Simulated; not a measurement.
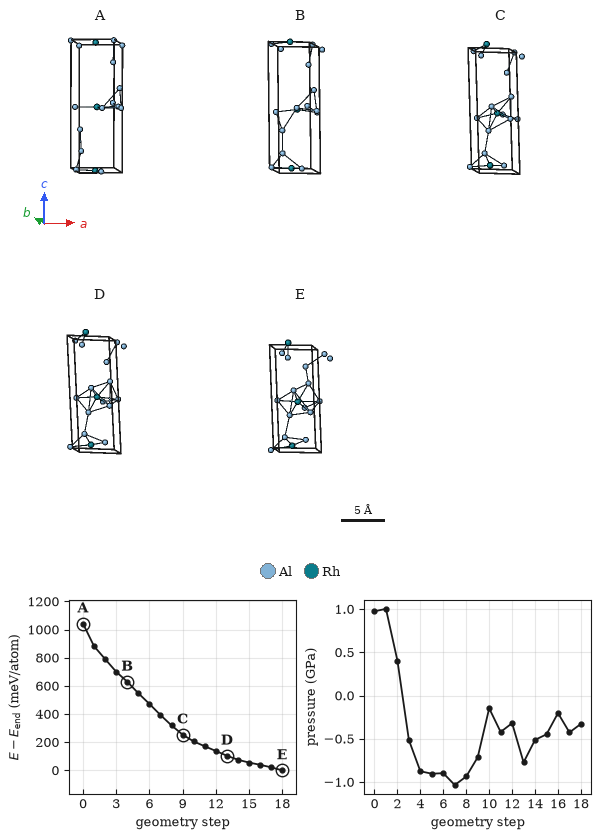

Frames of a relaxation of a crystal of Al5Rh (a generated structure, set up in P1) (coarse preliminary run), marked on the history of the run. Style: ball-and-stick. Shown: the cell of the calculation, slightly off an axis.

Computed with DFT PBE, scalar-relativistic, plane waves, PAW.

Input
```yaml
crystal:
  lattice:
    - [5.1038846409, -0.0564692971, -0.040915054]
    - [-0.0564692971, 4.9784373505, -0.0291824339]
    - [-0.1247687372, -0.0889906054, 15.1031277667]
  atoms:
    - { symbol: Al, position: [1.0166721102, 0.4463055772, 0.0090036717] }
    - { symbol: Al, position: [1.0027730876, 0.519434215, 0.4942359737] }
    - { symbol: Al, position: [0.5195531666, 0.034484023, 0.00932142] }
    - { symbol: Al, position: [0.5338290012, 0.0146146082, 0.5053402673] }
    - { symbol: Al, position: [-0.0059650984, -0.0027832408, -0.0066294889] }
    - { symbol: Al, position: [-0.0271757235, 6.01391e-05, 0.504754147] }
    - { symbol: Al, position: [0.053199706, 0.0313341906, 0.169960185] }
    - { symbol: Al, position: [-0.0583458017, 0.0200789504, 0.6588678565] }
    - { symbol: Al, position: [0.0249348889, 0.0218390505, 0.3398135601] }
    - { symbol: Al, position: [-0.0300718654, -0.040571378, 0.8231086656] }
    - { symbol: Rh, position: [0.4655956801, 0.4658408501, -0.0021357678] }
    - { symbol: Rh, position: [0.5050008484, 0.4893630148, 0.4943595099] }
basis:
  ecutwfc: 420
kpoints:
  mp_grid: { grid: [4, 4, 2] }
hamiltonian:
  xc: pbe
scf:
  occupations: { method: gaussian, width: 0.2 }
  lower_state_search: "off"
output:
  forces: true
  stress: true
  eigenvalues: true
relax:
  adjacent_minimum: "off"
  f_tol: 0.025
  max_steps: 60
  cell: { stress_tol: 0.25 }
```

Command:
```bash
dft run input.yaml --threads 1 --pin off --max-ram 2560MiB --backend cpu --events-out ev --progress --plain --runs-dir out
```

> Describe the path.

The run was cut off at its time limit before the relaxation converged, so the last structure is only a point on the way. The largest move relative to the cell is that of Al5, 1.80 Å roughly along [3 0 −1]. Largest moves by element: Al 1.80 Å, Rh 0.76 Å. The volume changes by −37.6 %, with a 5.104 → 5.040 Å (−1.3 %), b 4.979 → 3.934 Å (−21.0 %), c 15.104 → 12.130 Å (−19.7 %), α 90.7° → 89.7°, β 90.9° → 94.8°, γ 91.3° → 88.3°. Some distances before and after: Al6–Al9 5.410 → 2.506 Å, Al4–Al8 5.899 → 3.067 Å, Al8–Al10 5.266 → 2.620 Å, Al4–Al10 5.270 → 3.062 Å. New near contacts form: Al5–Rh11 (3.31 → 2.50 Å), Al5–Rh11 (3.62 → 2.50 Å), Al6–Al9 (5.41 → 2.51 Å), Al6–Rh12 (3.45 → 2.48 Å). Near contacts open: Al3–Al5 (2.45 → 4.27 Å), Al6–Al8 (2.34 → 3.57 Å). Bond angles that change, for instance: Al6–Al9–Al7 176.8° → 88.9°, Al4–Rh12–Al4 169.9° → 94.3°, Rh12–Al4–Rh12 169.9° → 94.3°. The space group stays P1 (No. 1). Over 18 geometry steps the energy falls by 1043 meV per atom. Largest force component: 3.5 eV/Å at the start, 0.36 eV/Å at the end. The pressure goes from 0.97 to −0.33 GPa. The run took 9.6 min on 1 thread of Intel(R) Xeon(R) Processor @ 2.70GHz, on a shared host, peak memory 0.65 GiB. From step 0 to 4: Al4 moves most (0.63 Å), volume −8.8 %, energy −414 meV per atom. From step 4 to 9: Al atoms move most (0.83 Å), volume −13.8 %, energy −376 meV per atom. From step 9 to 13: Al8 moves most (0.61 Å), volume −9.5 %, energy −150 meV per atom. From step 13 to 18: Al5 moves most (0.72 Å), volume −12.3 %, energy −104 meV per atom.
